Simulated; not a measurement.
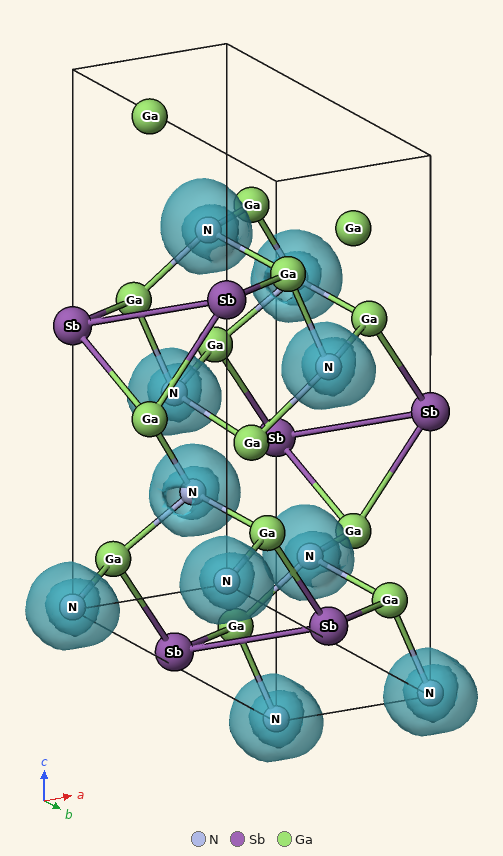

Figure. Ga4SbN3. Isosurface of the electron localisation function at 0.75 (cyan), seen at an oblique angle. Only the valence region is drawn (cores and ρ < 0.01 e/Å³ removed). Sticks mark near contacts.

Space group Amm2; started from the ordered alloy on zincblende lattice prototype, which need not be the ambient phase; not relaxed (largest force 0.3 eV/Å); computed pressure about 4 GPa in this cell.

These are results of DFT, PBE, plane waves, PAW, not measurements.

Question: What do the ELF domains correspond to?

Answer: The surface consists of six regions wrapped around N (the valence shell of each), counted in one cell of 16 atoms. Regions shared between cells count once.

Values along some short contacts:
Ga–N (1.88 Å): the ELF peaks at about 0.85 in the valence shell of N, 0.6 Å from its nucleus, and is about 0.50 at the midpoint. Ga–Sb (2.58 Å): the ELF peaks at about 0.70 between the atoms.

The PBE band structure behind this (8 atoms in its input) took 19 s (wall time) on 4 threads of Arm Neoverse V1, with a peak memory of 0.74 GiB. The host was shared with other jobs. The program was a development build.
